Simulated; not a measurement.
# How the atoms of SiTe₂ vibrate

A single layer of SiTe₂ with a hexagonal cell, 3.2 Å from its lowest to its highest nuclei. Drawn are two of the zone-centre modes. The arrows give direction and relative size of each atom's displacement. Modes computed with LDA by linear response.

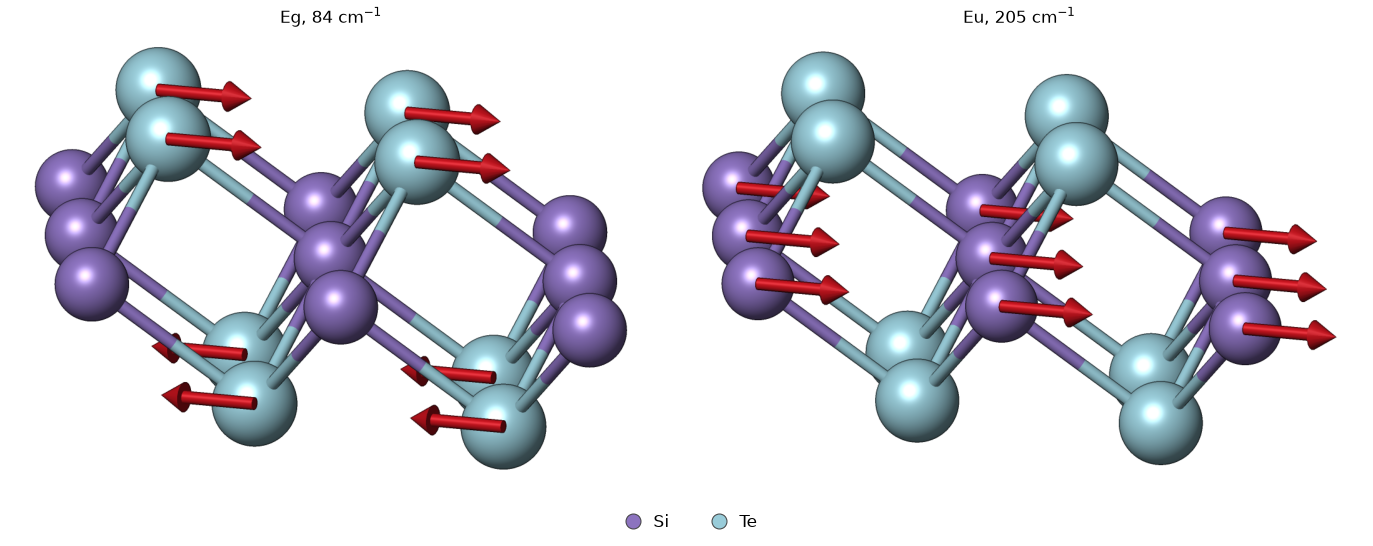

- The Eg mode at 84 cm⁻¹ is twofold, so the motion can also point elsewhere; in it only Te atoms move.
- The Eu mode at 205 cm⁻¹ is twofold, so the motion can also point elsewhere; in it Si has 90 % of the kinetic energy.

The run (DFPT phonons, LDA, SiTe2, 3 atoms, k-mesh 18×18×1, cutoff 420 eV) took 74 s on 8 threads of Arm Neoverse V1, shared host.
